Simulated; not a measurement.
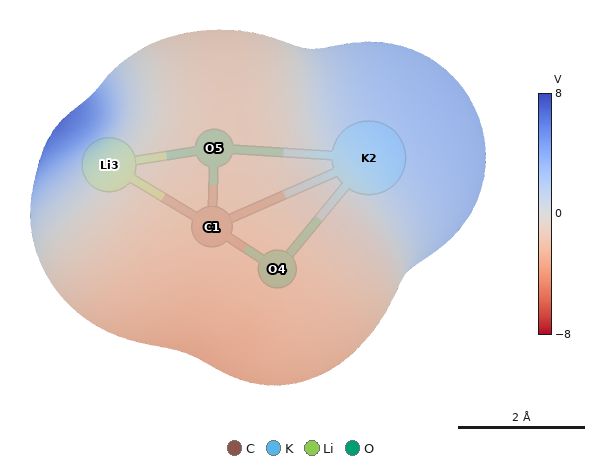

Figure 1: CKLiO₂. The molecular electrostatic potential painted on the density surface at 0.001 e/bohr³, seen at a tilt; red is negative and blue positive.

Geometry: PBE0-D3(BJ)/def2-SVP.

Computed with an electronic-structure code, isolated molecule in a Gaussian basis; Kohn-Sham density functional theory, functional PBE0.

```xyz
5

C     0.1209    0.1420   -0.5365
K     1.9817   -1.9085   -1.2660
Li    0.2958    1.1626    1.0734
O    -0.0311   -0.4960   -1.5913
O     1.1579   -0.1236    0.2710
```

Q: Where is the surface potential most negative and most positive?

A: The most negative region (about −2.9 V) lies over C1 and O4, the most positive (about +6.2 V) over Li3.

Time and hardware: the run behind this (5 atoms in its input) needed 8.7 s on one thread of Arm Neoverse V1. The host was shared, so the time is rough. The program was a development build.
